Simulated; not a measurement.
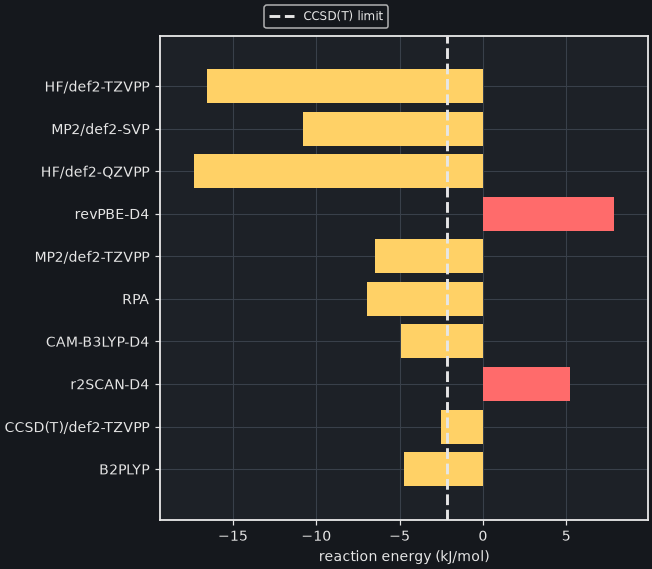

Electronic reaction energy of B₂SnH₅F ([BH2][SnH2][BH]F) + NH₃ (N) → BSnNH₆ ([BH2][SnH2][NH2]) + BH₂F (BF) (SMILES in brackets) at several levels (functionals in def2-TZVPP unless a basis is named), isolated molecules at PBE0-D4 triple-zeta geometries, minima by their frequencies, no zero-point or thermal terms. The line is frozen-core CCSD(T) at the basis limit (MP2 extrapolated from triple and quadruple zeta, plus CCSD(T) less MP2 in a smaller set). RPA and B2PLYP hold a correlation term that converges slowly with the basis, so part of the distance to the limit is basis error. No dispersion term is added to B2PLYP. The distance of MP2/def2-SVP, MP2/def2-TZVPP and CCSD(T)/def2-TZVPP to the limit includes basis error. Core potentials past Kr.

Q: Which level comes closest to the line (CCSD(T) limit), and which misses most?

A: Closest CCSD(T)/def2-TZVPP (−2.5 kJ/mol), against −2.2 kJ/mol; farthest HF/def2-QZVPP (−17.4 kJ/mol).

Q: Give the values.

A:
```tsv
level	kJ/mol	less CCSD(T) limit
HF/def2-TZVPP	−16.6	−14.4
MP2/def2-SVP	−10.8	−8.6
HF/def2-QZVPP	−17.4	−15.2
revPBE-D4	7.9	10.1
MP2/def2-TZVPP	−6.5	−4.3
RPA	−7.0	−4.8
CAM-B3LYP-D4	−4.9	−2.8
r2SCAN-D4	5.2	7.4
CCSD(T)/def2-TZVPP	−2.5	−0.3
B2PLYP	−4.7	−2.6
CCSD(T) limit	−2.2	0.0
```

Caveats: outer-core shells are correlated without core-valence functions, which makes the correlated values less sure; spin-orbit coupling is left out, and with Sn it can shift these values; one conformer of each flexible molecule.
